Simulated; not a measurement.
# Run report: SrMo, single-point calculation

SrMo (P4/mmm, 2 atoms in the cell), computed with DFT, PBE, paw_fr, spin-orbit coupling.

The structure was made by swapping elements on the sites of another compound; it need not be a known phase. The run did not end well.

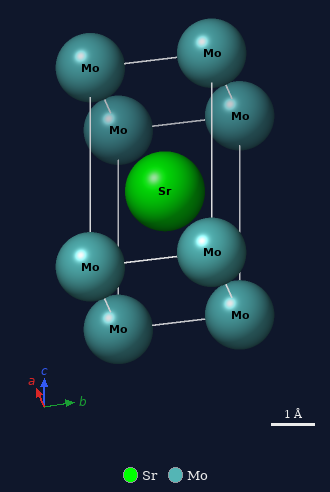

Fig. 1: The structure (spheres-only view of the cell of the calculation, seen at an oblique angle).

**Input file**
```yaml
crystal:
  lattice:
    - [2.9101560963, 0.0, 0.0]
    - [0.0, 2.9101560963, 0.0]
    - [0.0, 0.0, 5.4338761303]
  atoms:
    - { symbol: Sr, position: [0.5, 0.5, 0.5] }
    - { symbol: Mo, position: [0.0, 0.0, 0.0] }
basis:
  ecutwfc: 420
kpoints:
  mp_grid: { grid: [16, 16, 12] }
hamiltonian:
  xc: pbe
  pseudopotentials: { kind: paw_fr }
scf:
  occupations: { method: gaussian, width: 0.1 }
  lower_state_search: light
output:
  forces: true
  eigenvalues: true
  stress: true
magnetization:
  noncollinear: true
  spin_orbit: true
```

Hardware: 1 thread of Arm Neoverse V2, 112 GiB of memory available, shared host.

Launched with:
```bash
dft run input.yaml --threads 1 --pin off --max-ram 2560MiB --backend cpu --events-out ev --progress --plain --runs-dir out
```

**What the program printed**
```
Engine: dft, aarch64-unknown-linux-gnu
Pseudopotentials: kind: paw_fr
Pseudopotential: Sr, paw_fr, valence charge 10, recommended cutoff 420 eV (normal), Sr.paw#standard-fr
Pseudopotential: Mo, paw_fr, valence charge 14, recommended cutoff 420 eV (normal), Mo.paw#standard-fr
Functional definition: PBE
  parameter kappa = 0.804
  parameter beta = 0.06672455060314922
  exchange = pbe_x(kappa = kappa, mu = beta*pi^2/3)
  correlation = pbe_c(beta = beta)
non-collinear run that drives no moment, with spin-orbit: no starting moment large enough to seed its density (crystal.atoms[].spin), no starting occupations that ask for one, no magnetisation constraint and no magnetic field, so the semilocal B_xc is pinned to zero
Crystal: 2 atoms, lattice volume = 46.020 Å³
Basis set: ecut = 420 eV, 895 PW (Γ), exchange–correlation on 40×40×80 points (8 copies of the dense FFT grid, shifted against one another)
Bands: 32, of which v1, the nominal top of the filled ones, is band 24 counted from 1 (23 counted from 0)
Symmetry: 16 space group operations + 16 with time reversal
Magnetic group: BNS 123.340 (UNI 1000), of the structure as read, at distance tolerance 3.6e-5 Å
k-points: 315 of 3072
Projection manifold: j_resolved (fully-relativistic pseudo-atomic orbitals)
Non-local potential: Sr, projectors of the file, l = 0: 3, l = 1: 4, l = 2: 4
Non-local potential: Mo, projectors of the file, l = 0: 3, l = 1: 4, l = 2: 4, l = 3: 2
PAW form: soft (Blöchl's): semilocal exchange-correlation on the pseudo side does not see the compensation charge
PAW one-centre angular grid: Sr, 110 points (default); XC on 64 Gauss nodes
PAW one-centre angular grid: Mo, 590 points (default); XC on 64 Gauss nodes
Initial density: superposition of atomic densities (chi_scale 0.1, normalization cell, long waves kept (reshape's long-wave potential 0.00 eV rms))
Initial wavefunctions: pseudopotential atomic-orbital guess
Functional: x = pbe(κ = 0.804, μ = 0.2195149727645171), c = pbe(β = 0.06672455060314922)
SCF iter   1: F=—  HF=-8511.468181 eV  |F-HF|=—  |Δ(HF+E_count)|=         —  Δρ=2.42e-1  dr2=1.19e2  dr2_m=0.00e0 (ungated)  ethr=3.10e-3  |M|=0.00e0 ∫|m|=0.00e0 μB  |m|>n=0.0e0 m-floor=0.0e0 τ_xc=0.0e0  β_m=0.30  ⟨swp⟩=10.5  Hψ=32644  notcnv=0
preconditioner: auto → none  [metal: Δε(μ)=0.015 eV  Ē_g=3.879 eV  σ=0.100 eV  W_gap=0.08  n_scr=8 (ndim 8)  ℏωp=15.5 eV  f_vac=0.000  D(μ)=1.92/eV (n_scr^D=16)  sad-step TF]
SCF iter   2: F=—  HF=-8500.872869 eV  |F-HF|=—  |Δ(HF+E_count)|=    1.06e1  Δρ=8.88e-2  dr2=1.41e1  dr2_m=0.00e0 (ungated)  ethr=3.10e-3  |M|=0.00e0 ∫|m|=0.00e0 μB  |m|>n=0.0e0 m-floor=0.0e0 τ_xc=0.0e0  β_m=0.38  ⟨swp⟩=3.5  Hψ=12505  notcnv=0  defer=720
SCF iter   3: F=—  HF=-8499.518407 eV  |F-HF|=—  |Δ(HF+E_count)|=    1.35e0  Δρ=2.06e-2  dr2=1.74e-1  dr2_m=0.00e0 (ungated)  ethr=3.10e-3  |M|=0.00e0 ∫|m|=0.00e0 μB  |m|>n=0.0e0 m-floor=0.0e0 τ_xc=0.0e0  β_m=0.40  ⟨swp⟩=4.1  Hψ=13788  notcnv=0  defer=682
SCF iter   4: F=—  HF=-8499.495718 eV  |F-HF|=—  |Δ(HF+E_count)|=   2.27e-2  Δρ=1.11e-2  dr2=3.98e-2  dr2_m=0.00e0 (ungated)  ethr=7.26e-4  |M|=0.00e0 ∫|m|=0.00e0 μB  |m|>n=0.0e0 m-floor=0.0e0 τ_xc=0.0e0  β_m=0.52  ⟨swp⟩=2.7  Hψ=8360  notcnv=0  defer=728
SCF iter   5: F=—  HF=-8499.509554 eV  |F-HF|=—  |Δ(HF+E_count)|=   1.38e-2  Δρ=3.65e-3  dr2=1.35e-2  dr2_m=0.00e0 (ungated)  ethr=1.66e-4  |M|=0.00e0 ∫|m|=0.00e0 μB  |m|>n=0.0e0 m-floor=0.0e0 τ_xc=0.0e0  β_m=0.70  ⟨swp⟩=2.0  Hψ=9210  notcnv=0  defer=722
SCF iter   6: F=—  HF=-8499.507664 eV  |F-HF|=—  |Δ(HF+E_count)|=   1.89e-3  Δρ=1.12e-3  dr2=1.36e-3  dr2_m=0.00e0 (ungated)  ethr=5.64e-5  |M|=0.00e0 ∫|m|=0.00e0 μB  |m|>n=0.0e0 m-floor=0.0e0 τ_xc=0.0e0  β_m=0.71  ⟨swp⟩=2.3  Hψ=7152  notcnv=0  defer=720
SCF iter   7: F=—  HF=-8499.507483 eV  |F-HF|=—  |Δ(HF+E_count)|=   1.81e-4  Δρ=7.70e-4  dr2=5.85e-4  dr2_m=0.00e0 (ungated)  ethr=5.67e-6  |M|=0.00e0 ∫|m|=0.00e0 μB  |m|>n=0.0e0 m-floor=0.0e0 τ_xc=0.0e0  β_m=0.80  ⟨swp⟩=1.0  Hψ=4781  notcnv=0  defer=718
SCF iter   8: F=—  HF=-8499.507361 eV  |F-HF|=—  |Δ(HF+E_count)|=   1.22e-4  Δρ=3.51e-4  dr2=1.08e-4  dr2_m=0.00e0 (ungated)  ethr=2.44e-6  |M|=0.00e0 ∫|m|=0.00e0 μB  |m|>n=0.0e0 m-floor=0.0e0 τ_xc=0.0e0  β_m=0.90  ⟨swp⟩=1.5  Hψ=5222  notcnv=0  defer=718
SCF iter   9: F=—  HF=-8499.507334 eV  |F-HF|=—  |Δ(HF+E_count)|=   2.70e-5  Δρ=9.49e-5  dr2=6.59e-6  dr2_m=0.00e0 (ungated)  ethr=4.48e-7  |M|=0.00e0 ∫|m|=0.00e0 μB  |m|>n=0.0e0 m-floor=0.0e0 τ_xc=0.0e0  β_m=0.95  ⟨swp⟩=2.4  Hψ=6595  notcnv=0  defer=718
SCF iter  10: F=—  HF=-8499.507332 eV  |F-HF|=—  |Δ(HF+E_count)|=   2.57e-6  Δρ=3.71e-6  dr2=1.11e-8  dr2_m=0.00e0 (ungated)  ethr=4.17e-10  |M|=0.00e0 ∫|m|=0.00e0 μB  |m|>n=0.0e0 m-floor=0.0e0 τ_xc=0.0e0  β_m=0.98  ⟨swp⟩=11.6  Hψ=32512  notcnv=0
```

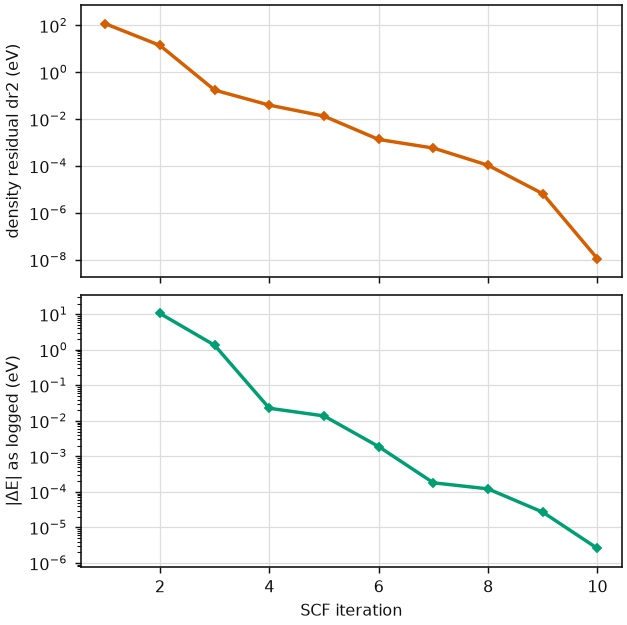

Fig. 2: Convergence of the self-consistent field: density residual dr2 and size of the energy change against the SCF iteration. The run ended after 10 iterations.

```
Error: SIGTERM received: cancelled by the caller after 10 completed SCF iterations
```

**Outcome**

- outcome: stopped at the time limit
- space group (tolerance 0.01 Å): P4/mmm (123)
- wall time: 70 s
- peak memory: 0.86 GiB

**Diagnosis**

Settings chosen away from the usual ones: hamiltonian.pseudopotentials set to {"kind": "paw_fr"}; magnetization set to {"noncollinear": true, "spin_orbit": true}; scf.lower_state_search set to light. The run was cut off by its time limit, so the output is incomplete.
